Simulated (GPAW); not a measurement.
## CH3BOS: property calculation (part 1 of 2)

System: CH3BOS, SMILES B1OCS1.
Method: BP86/dzp, RKS, dispersion D3(0), scalar-relativistic datasets + spin-orbit (GPAW 26.7.0).

The geometry comes from this level: UFF from SMILES.

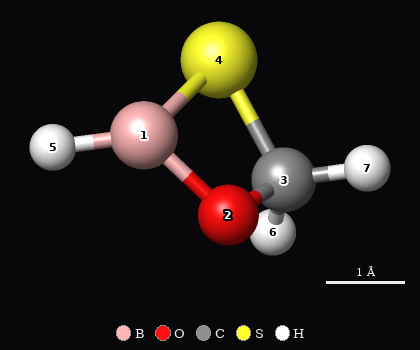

*The input geometry (ball-and-stick view, seen at a tilt; atoms are numbered from 1 in the order of the input).*

### Input file (mol_sp.py)
```python
from ase import Atoms
from ase.calculators.mixing import SumCalculator
from ase.io import write
from dftd3.ase import DFTD3
from gpaw import GPAW, setup_paths
from gpaw.atom.configurations import parameters
from gpaw.atom.generator import Generator
from gpaw.spinorbit import soc_eigenstates
from gpaw.utilities.adjust_cell import adjust_cell
from rdkit import Chem
from rdkit.Chem import AllChem

# Atomic positions
rd = Chem.AddHs(Chem.MolFromSmiles('B1OCS1'))
AllChem.EmbedMolecule(rd, randomSeed=636)
AllChem.UFFOptimizeMolecule(rd)
mol = Atoms([a.GetSymbol() for a in rd.GetAtoms()], positions=rd.GetConformer().GetPositions())
write('start.xyz', mol)
adjust_cell(mol, 4.5, h=0.16)

# PAW datasets for this functional
for symbol in ['B', 'C', 'H', 'O', 'S']:
    Generator(symbol, xcname='GGA_X_B88+GGA_C_P86', scalarrel=True, nofiles=True, txt=None).run(**parameters[symbol])
setup_paths.insert(0, '.')

# DFT calculator
dft = GPAW(mode='lcao',
           h=0.16,
           maxiter=100,
           nbands=-1,
           symmetry='off',
           occupations={'name': 'fermi-dirac', 'width': 0.5},
           xc='GGA_X_B88+GGA_C_P86',
           basis='dzp',
           txt='-')
mol.calc = SumCalculator([DFTD3(method='BP86', damping='d3zero'), dft])

energy = mol.get_potential_energy()
print(f'Energy = {energy:.5f} eV')
forces = mol.get_forces()
print('Forces (eV/Ang)')
for symbol, f in zip(mol.symbols, forces):
    print(f'{symbol:2} {f[0]:9.4f} {f[1]:9.4f} {f[2]:9.4f}')

soc = soc_eigenstates(dft)
soc_levels = soc.eigenvalues()[0]
print('Levels with spin-orbit coupling (eV):')
print(soc_levels.round(3))
```

Machine: 1 thread of Arm Neoverse V2, 24 GiB of memory available, shared host.

Launched with:
```bash
python3 -u mol_sp.py | tee mol_sp.out
```

### What the program printed
```
__  _  _
 | _ |_)|_||  |
 |__||  | ||/\| - 26.7.0

units:  Angstrom and eV
cores:  1
OpenMP: False

Versions:
  Python: 3.12.14
  ASE:    3.29.0
  Numpy:  2.5.5
  Scipy:  1.18.1
  Libxc:  7.0.0

        _gpaw.cpython-312-aarch64-linux-gnu.so

Input parameters:
  mode=LCAO(),
  basis={'default': 'dzp'},
  h=0.16,
  maxiter=100,
  nbands=-1,
  occupations=Occupations(name='fermi-dirac', width=0.5),
  symmetry=Symmetry(point_group=False, time_reversal=False),
  xc=XC(name='GGA_X_B88+GGA_C_P86')
        .--------------------------------.
       /|                                |
      / |                                |
     /  |                                |
    /   |                                |
   /    |                                |
  /     |                                |
 *      |                                |
 |      |                                |
 |      |            S                   |
 |      |                                |
 |      |       HHC     B H              |
 |      |           O                    |
 |      |                                |
 |      .--------------------------------.
 |     /                                /
 |    /                                /
 |   /                                /
 |  /                                /
 | /                                /
 |/                                /
 *--------------------------------*

Atoms  # Å, Bohr magnetons
|   | symbol |        x |        y |        z |    initial magnetic moments |
|---|--------|----------|----------|----------|-----------------------------|
| 0 |      B | 7.699138 | 5.922064 | 5.514180 | ( 0.0000,  0.0000,  0.0000) |
| 1 |      O | 6.526739 | 5.362280 | 4.779989 | ( 0.0000,  0.0000,  0.0000) |
| 2 |      C | 5.522616 | 5.693446 | 5.675154 | ( 0.0000,  0.0000,  0.0000) |
| 3 |      S | 6.471248 | 6.728663 | 6.740011 | ( 0.0000,  0.0000,  0.0000) |
| 4 |      H | 8.726756 | 5.404553 | 5.781354 | ( 0.0000,  0.0000,  0.0000) |
| 5 |      H | 5.146108 | 4.791337 | 6.204451 | ( 0.0000,  0.0000,  0.0000) |
| 6 |      H | 4.713244 | 6.261492 | 5.169828 | ( 0.0000,  0.0000,  0.0000) |

Unit cell  # Å
| periodic |         x |         y |         z |   lengths |    angles |
|----------|-----------|-----------|-----------|-----------|-----------|
|       no | 13.440000 |  0.000000 |  0.000000 | 13.440000 | 90.000000 |
|       no |  0.000000 | 11.520000 |  0.000000 | 11.520000 | 90.000000 |
|       no |  0.000000 |  0.000000 | 11.520000 | 11.520000 | 90.000000 |

Number of symmetries: 1
Symmetry operations  # r_c * U_cc + t_c -> r_c
|   | kind |            matrix            |
|---|------|------------------------------|
| 0 |  E   |  1, 0, 0,  0, 1, 0,  0, 0, 1 |

BZ-sampling:
  Number of BZ points: 1
  Number of IBZ points: 1

  Monkhorst-Pack size: [1, 1, 1]
  Monkhorst-Pack shift: [0, 0, 0]

K-points  # in reciprocal-cell coordinates
|   |                                coordinates |     weight |
|---|--------------------------------------------|------------|
| 0 | (  0.00000000,   0.00000000,   0.00000000) | 1.00000000 |

basis functions: 67
Spin-components: 1 (collinear spins)
Bands:           12
Projectors:      29
Spin-degeneracy: 2
Datatype:        <class 'float'>

  Storage: CPU
  Wave functions: 6_432 bytes (6_432 per core)

Parallelization:
  kpt:    1
  domain: 1
  band:   1

Density:
  Valence electrons: 22.0
  Components: 1
  Grid points: [84 72 72]
  Charge: 0.0  # |e|

Potential:
  Grid points: [84 72 72]

species:
  B:
    name:    Boron
    Z:       5.0
    valence: 3
    core:    2
    charge:  0.0  # [|e|]
    file:    B.GGA_X_B88+GGA_C_P86
    compensation charges:
      type: gauss
      rc: 0.20  # [Å]
      lmax: 2
    cutoffs:
      filter: 1.14  # [Å]
      core: 1.38  # [Å]
    projectors
    | kind |    occ | energy [eV] | rcut [Å] |
    |------|--------|-------------|----------|
    |   2s |  2.000 |      -9.547 |    0.635 |
    |   2p |  1.000 |      -3.692 |    0.635 |
    |    s |        |      17.664 |    0.635 |
    |    p |        |      23.519 |    0.635 |
    |    d |        |       0.000 |    0.635 |

    LCAO basis set for B:
      Name: dzp
      File: B.dzp.basis.gz
      Number of radial functions: 5
      Number of spherical harmonics: 13
        l=0, rc=6.6719 Bohr: 2s-sz confined orbital
        l=1, rc=8.2188 Bohr: 2p-sz confined orbital
        l=0, rc=3.7500 Bohr: 2s-dz split-valence wave
        l=1, rc=4.6094 Bohr: 2p-dz split-valence wave
        l=2, rc=8.2188 Bohr: d-type Gaussian polarization
      Number of RI-basis functions 0

  O:
    name:    Oxygen
    Z:       8.0
    valence: 6
    core:    2
    charge:  0.0  # [|e|]
    file:    O.GGA_X_B88+GGA_C_P86
    compensation charges:
      type: gauss
      rc: 0.21  # [Å]
      lmax: 2
    cutoffs:
      filter: 1.17  # [Å]
      core: 0.83  # [Å]
    projectors
    | kind |    occ | energy [eV] | rcut [Å] |
    |------|--------|-------------|----------|
    |   2s |  2.000 |     -24.056 |    0.688 |
    |   2p |  4.000 |      -9.125 |    0.598 |
    |    s |        |       3.155 |    0.688 |
    |    p |        |      18.087 |    0.598 |
    |    d |        |       0.000 |    0.619 |

    LCAO basis set for O:
      Name: dzp
      File: O.dzp.basis.gz
      Number of radial functions: 5
      Number of spherical harmonics: 13
        l=0, rc=4.3438 Bohr: 2s-sz confined orbital
        l=1, rc=5.3906 Bohr: 2p-sz confined orbital
        l=0, rc=2.2969 Bohr: 2s-dz split-valence wave
        l=1, rc=2.8906 Bohr: 2p-dz split-valence wave
        l=2, rc=5.3906 Bohr: d-type Gaussian polarization
      Number of RI-basis functions 0

  C:
    name:    Carbon
    Z:       6.0
    valence: 4
    core:    2
    charge:  0.0  # [|e|]
    file:    C.GGA_X_B88+GGA_C_P86
    compensation charges:
      type: gauss
      rc: 0.20  # [Å]
      lmax: 2
    cutoffs:
      filter: 1.14  # [Å]
      core: 1.14  # [Å]
    projectors
    | kind |    occ | energy [eV] | rcut [Å] |
    |------|--------|-------------|----------|
    |   2s |  2.000 |     -13.856 |    0.635 |
    |   2p |  2.000 |      -5.379 |    0.635 |
    |    s |        |      13.355 |    0.635 |
    |    p |        |      21.833 |    0.635 |
    |    d |        |       0.000 |    0.635 |

    LCAO basis set for C:
      Name: dzp
      File: C.dzp.basis.gz
      Number of radial functions: 5
      Number of spherical harmonics: 13
        l=0, rc=5.5469 Bohr: 2s-sz confined orbital
        l=1, rc=6.6719 Bohr: 2p-sz confined orbital
        l=0, rc=3.0312 Bohr: 2s-dz split-valence wave
        l=1, rc=3.7500 Bohr: 2p-dz split-valence wave
        l=2, rc=6.6719 Bohr: d-type Gaussian polarization
      Number of RI-basis functions 0

  S:
    name:    Sulfur
    Z:       16.0
    valence: 6
    core:    10
    charge:  0.0  # [|e|]
    file:    S.GGA_X_B88+GGA_C_P86
    compensation charges:
      type: gauss
      rc: 0.24  # [Å]
      lmax: 2
    cutoffs:
      filter: 1.77  # [Å]
      core: 1.66  # [Å]
    projectors
    | kind |    occ | energy [eV] | rcut [Å] |
    |------|--------|-------------|----------|
    |   3s |  2.000 |     -17.353 |    0.974 |
    |   3p |  4.000 |      -7.104 |    0.979 |
    |    s |        |       9.859 |    0.974 |
    |    p |        |      20.108 |    0.979 |
    |    d |        |       0.000 |    0.900 |

    LCAO basis set for S:
      Name: dzp
      File: S.dzp.basis.gz
      Number of radial functions: 5
      Number of spherical harmonics: 13
        l=0, rc=5.5156 Bohr: 3s-sz confined orbital
        l=1, rc=6.9375 Bohr: 3p-sz confined orbital
        l=0, rc=3.0469 Bohr: 3s-dz split-valence wave
        l=1, rc=3.9375 Bohr: 3p-dz split-valence wave
        l=2, rc=6.9375 Bohr: d-type Gaussian polarization
      Number of RI-basis functions 0

  H:
    name:    Hydrogen
    Z:       1.0
    valence: 1
    core:    0
    charge:  0.0  # [|e|]
    file:    H.GGA_X_B88+GGA_C_P86
    compensation charges:
      type: gauss
      rc: 0.15  # [Å]
      lmax: 2
    cutoffs:
      filter: 0.85  # [Å]
      core: 0.53  # [Å]
    projectors
    | kind |    occ | energy [eV] | rcut [Å] |
    |------|--------|-------------|----------|
    |   1s |  1.000 |      -6.636 |    0.476 |
    |    s |        |      20.576 |    0.476 |
    |    p |        |       0.000 |    0.476 |

    LCAO basis set for H:
      Name: dzp
      File: H.dzp.basis.gz
      Number of radial functions: 3
      Number of spherical harmonics: 5
        l=0, rc=6.4219 Bohr: 1s-sz confined orbital
        l=0, rc=3.6094 Bohr: 1s-dz split-valence wave
        l=1, rc=6.4219 Bohr: p-type Gaussian polarization
      Number of RI-basis functions 0

Reference energy: -14644.029482  # eV

eigensolver:
  <gpaw.new.lcao.eigensolver.LCAOEigensolver object at 0xe823cb969580>
density mixing:
  MSR1-Mixer
  Pratt-step length: 0.05
  Maximum mixing coefficient: 0.75
  Old densities: 10
  SVD Regularization: 0.005
  Good broyden scale: 1.0
  Trust region scale: 1.0
  Backstep threshold: 4.0
  History deletion threshold: 6.0
  Fourier metric: weight=20.0, sigma=0.015

occupation numbers:
  Fermi-Dirac:
    width: 0.5000  # eV

FastPoissonSolver using
    Stencil: 6*3+1=19 point O(h^6) finite-difference Laplacian
    FFT axes: []
    FST axes: [np.int64(1), np.int64(2), np.int64(0)]

xc functional:
  name: GGA_X_B88+GGA_C_P86 with 2 nearest neighbor stencil
interpolation: tri-quintic # 5. degree polynomial

        .--------------------------------.
       /|                                |
      / |                                |
     /  |                                |
    /   |                                |
   /    |                                |
  /     |                                |
 *      |                                |
 |      |                                |
 |      |            S                   |
 |      |                                |
 |      |       HHC     B H              |
 |      |           O                    |
 |      |                                |
 |      .--------------------------------.
 |     /                                /
 |    /                                /
 |   /                                /
 |  /                                /
 | /                                /
 |/                                /
 *--------------------------------*
```

Timing: the GPAW run behind this (7 atoms in its input) took 19 s of wall time on one thread of Arm Neoverse V2. The machine was shared, so the time is rough.
